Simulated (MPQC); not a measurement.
# BH2Br− (SMILES [BH2-]Br) at 5 levels

Wanted: a comparison of 5 runs (UHF/STO-3G, UHF/3-21G, UHF/def2-SVP, UBLYP/def2-SVP, UPBE0/def2-SVP) of BH2Br−. 

The results are computed with MPQC 2.3.1.

**1. The system as given**

BH2Br− has 4 atoms, charge -1, and is taken as a doublet. As SMILES, `[BH2-]Br`. Geometry: relaxed at GFN2-xTB.

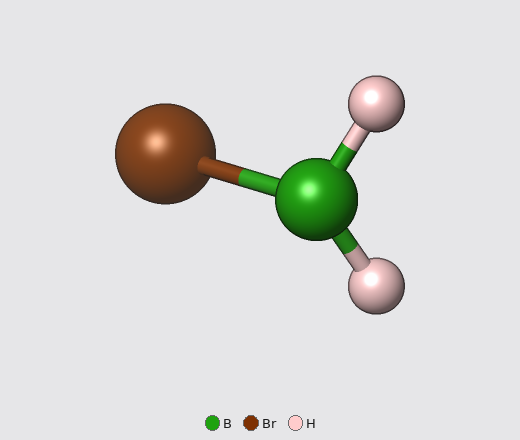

Viewed from a chosen angle; boron green, bromine brown, hydrogen pink.

**2. Energy and gradient at UHF/STO-3G (run 1)**

File job.in:

```
molecule<Molecule>: (
   symmetry = c1
   unit = bohr
   { atoms geometry } = {
      B  [ -0.71917307     0.28126684     0.00330702 ]
      Br [ 2.91029162     1.09768521     1.25012942 ]
      H  [ -1.45552375    -1.62835810     1.03471954 ]
      H  [ -0.73559479     0.24940605    -2.28815598 ]
   }
)
basis<GaussianBasisSet>: (
   name = "STO-3G"
   molecule = $:molecule
   basisdir = "."
   puream = yes
)
mpqc: (
   checkpoint = no
   savestate = no
   restart = no
   do_energy = yes
   do_gradient = yes
   optimize = no
   mole<UHF>: (
      molecule = $:molecule
      basis = $:basis
      total_charge = -1
      multiplicity = 2
      memory = 1000000000
      print_evals = yes
      maxiter = 120
      value_accuracy = 1e-08
      guess_wavefunction<UHF>: (
         molecule = $:molecule
         total_charge = -1
         multiplicity = 2
         memory = 1000000000
         value_accuracy = 1e-3
         basis<GaussianBasisSet>: (
            name = "STO-3G"
            molecule = $:molecule
         )
      )
   )
)
```

The basis set STO-3G is read from a file made from the Basis Set Exchange's data (not shown).

On the command line:

```
$ mpqc -o job.out job.in
```

Standard output:

```text
MPQC: Massively Parallel Quantum Chemistry
[...]
      USCF::init: total charge = -1
[...]
      iter     1 energy = -2569.6017754985 delta = 5.61021e-01
[...]
  <S^2>      = 0.756161
  total scf energy = -2570.0583773464
[...]
Value of the MolecularEnergy: -2570.0583773464
  Gradient of the MolecularEnergy:
      1   -0.0015255004
      2    0.0182637126
      3    0.0099809602
      4    0.0080408653
      5    0.0015072489
      6    0.0025754790
      7   -0.0075355702
      8   -0.0210120004
      9    0.0133878805
     10    0.0010202052
     11    0.0012410390
     12   -0.0259443197
[...]
      symmetry = c1
[...]
      nbasis = 25
[...]
    nalpha = 22
    nbeta = 21
[...]
```

It took 0.26 s on 1 thread of Arm Neoverse V2, shared host.

**3. Energy and forces at UHF/3-21G (run 2)**

File run.in:

```
molecule<Molecule>: (
   symmetry = c1
   unit = angstrom
   { atoms geometry } = {
      B  [ -0.380570 0.148840 0.001750 ]
      Br [ 1.540060 0.580870 0.661540 ]
      H  [ -0.770230 -0.861690 0.547550 ]
      H  [ -0.389260 0.131980 -1.210840 ]
   }
)
basis<GaussianBasisSet>: (
   name = "3-21G"
   molecule = $:molecule
   basisdir = "."
   puream = yes
)
mpqc: (
   checkpoint = no
   savestate = no
   restart = no
   do_energy = yes
   do_gradient = yes
   optimize = no
   mole<UHF>: (
      molecule = $:molecule
      basis = $:basis
      total_charge = -1
      multiplicity = 2
      memory = 1000000000
      print_evals = yes
      maxiter = 120
      value_accuracy = 1e-08
      guess_wavefunction<ExtendedHuckelWfn>: (
         molecule = $:molecule
         total_charge = -1
         multiplicity = 2
         basis<GaussianBasisSet>: (
            name = "STO-3G"
            molecule = $:molecule
         )
      )
   )
)
```

The basis set 3-21G is read from a file made from the Basis Set Exchange's data (not shown).

On the command line:

```
$ mpqc run.in > run.out
```

Standard output:

```text
MPQC: Massively Parallel Quantum Chemistry
[...]
  USCF::init: total charge = -1
[...]
  iter     1 energy = -2466.1797937373 delta = 3.57621e-01
[...]
  <S^2>      = 0.756811
  total scf energy = -2585.7377585370
[...]
Value of the MolecularEnergy: -2585.7377585370
  Gradient of the MolecularEnergy:
      1    0.0228082634
      2    0.0118226757
      3    0.0116057620
      4   -0.0256857104
      5   -0.0070386891
      6   -0.0095490229
      7    0.0012923511
      8   -0.0027494650
      9   -0.0004157450
     10    0.0015850959
     11   -0.0020345217
     12   -0.0016409940
[...]
      symmetry = c1
[...]
      nbasis = 35
[...]
    nalpha = 22
    nbeta = 21
[...]
```

It took 0.76 s on 1 thread of Arm Neoverse V2, shared host.

Runs 3 to 4 aren't shown in full; the table further down has their settings and results.

**4. Energy and gradient at UPBE0/def2-SVP (run 5)**

run.in, as its differences from that of step 3:

```diff
@@ -11,3 +11,3 @@
 basis<GaussianBasisSet>: (
-   name = "3-21G"
+   name = "def2-SVP"
    molecule = $:molecule
@@ -23,3 +23,3 @@
    optimize = no
-   mole<UHF>: (
+   mole<UKS>: (
       molecule = $:molecule
@@ -32,2 +32,8 @@
       value_accuracy = 1e-08
+      functional<SumDenFunctional>: (
+         a0 = 0.25
+         coefs = [ 0.75 1 ]
+         funcs: [ <PBEXFunctional>: () <PBECFunctional>: () ]
+      )
+      integrator<RadialAngularIntegrator>: ( grid = xfine )
       guess_wavefunction<ExtendedHuckelWfn>: (
```

The basis set def2-SVP is read from a file made from the Basis Set Exchange's data (not shown).

On the command line:

```
$ mpqc run.in > run.out
```

Standard output:

```text
MPQC: Massively Parallel Quantum Chemistry
[...]
  USCF::init: total charge = -1
[...]
  WARNING: BeckeIntegrationWeight usually uses the atomic maximum
           probability radius, however this is not available for
[...]
  Integrated electron density error = 0.000076327318
  iter     1 energy = -2480.6095123452 delta = 2.24907e-01
[...]
  Integrated electron density error = 0.000000076033
  iter    25 energy = -2599.5449809454 delta = 6.25428e-08
  Integrated electron density error = 0.000000076033
  iter    26 energy = -2599.5449809454 delta = 2.93034e-08
  Integrated electron density error = 0.000000076032
  iter    27 energy = -2599.5449809454 delta = 1.51785e-08
[...]
  <S^2>      = 0.752814
  total scf energy = -2599.5449809454
[...]
  Integrated electron density error = 0.000000075138
  Total Gradient:
[...]
Value of the MolecularEnergy: -2599.5449809454
  Gradient of the MolecularEnergy:
      1   -0.0054107274
      2    0.0015551387
      3   -0.0003084276
      4    0.0000378858
      5   -0.0014373146
      6   -0.0008135312
      7    0.0039301063
      8    0.0032041102
      9   -0.0052325774
     10    0.0014427353
     11   -0.0033219343
     12    0.0063545362
[...]
        symmetry = c1
[...]
        nbasis = 56
[...]
      nalpha = 22
      nbeta = 21
[...]
```

Wall time 38 s (1 thread of Arm Neoverse V2, shared host); peak memory 0.24 GiB.

**5. The series**

```
run           level  starting guess  integration grid   energy (Eh)   ⟨S²⟩  largest force (eV/Å)  wall time
  1      UHF/STO-3G          STO-3G                 –  -2570.058377  0.756                 1.338     0.26 s
  2       UHF/3-21G   huckel STO-3G                 –  -2585.737759  0.757                 1.455     0.76 s
  3    UHF/def2-SVP           3-21G                 –  -2597.926536  0.756                 0.620      4.5 s
  4  UBLYP/def2-SVP   huckel STO-3G             xfine  -2599.874150  0.752                 0.468       44 s
  5  UPBE0/def2-SVP   huckel STO-3G             xfine  -2599.544981  0.753                 0.376       38 s
```

**6. Outcome**

| quantity | value |
| --- | --- |
| run 5: total energy | -2599.54498 Eh |
| run 5: ⟨S²⟩ | 0.753 |
| run 5: largest force on an atom | 0.376 eV/Å |

**Reading.** Totals of different functionals can't be ranked against each other. In run 1 the basis is minimal, so the values are rough. All runs together took 88 s, the longest 44 s.
